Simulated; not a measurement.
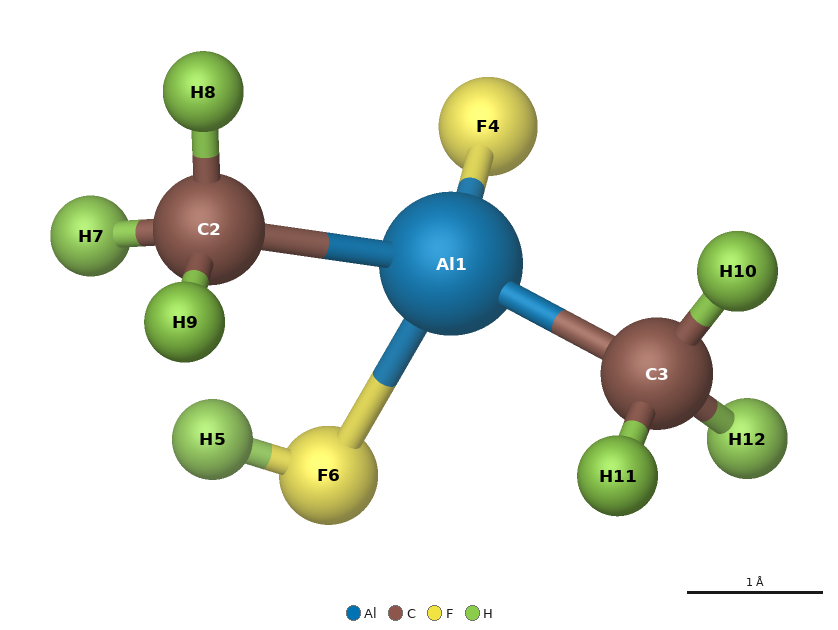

Simulated data, not a measurement (program: the program).

Atoms carry their numbers in the input. Geometry: start.

Estimate the angles C2–Al1–C3, C2–Al1–F4, C2–Al1–F6, C3–Al1–F4, C3–Al1–F6, F4–Al1–F6, Al1–C2–H7, Al1–C2–H8, Al1–C2–H9, Al1–C3–H10, Al1–C3–H11, Al1–C3–H12, Al1–F6–H5.

```
     angle  degrees
 C2–Al1–C3    124.1
 C2–Al1–F4    114.0
 C2–Al1–F6     86.2
 C3–Al1–F4    118.5
 C3–Al1–F6    104.9
 F4–Al1–F6     97.1
 Al1–C2–H7    115.9
 Al1–C2–H8    108.4
 Al1–C2–H9    113.4
Al1–C3–H10    110.7
Al1–C3–H11    112.7
Al1–C3–H12    111.4
 Al1–F6–H5     90.6
```

The PBE0-D4/def2-SVP run behind this (12 atoms in its input) took 41 s of wall time on 8 threads of Arm Neoverse V1. The host was shared with other jobs. The program was a development build.
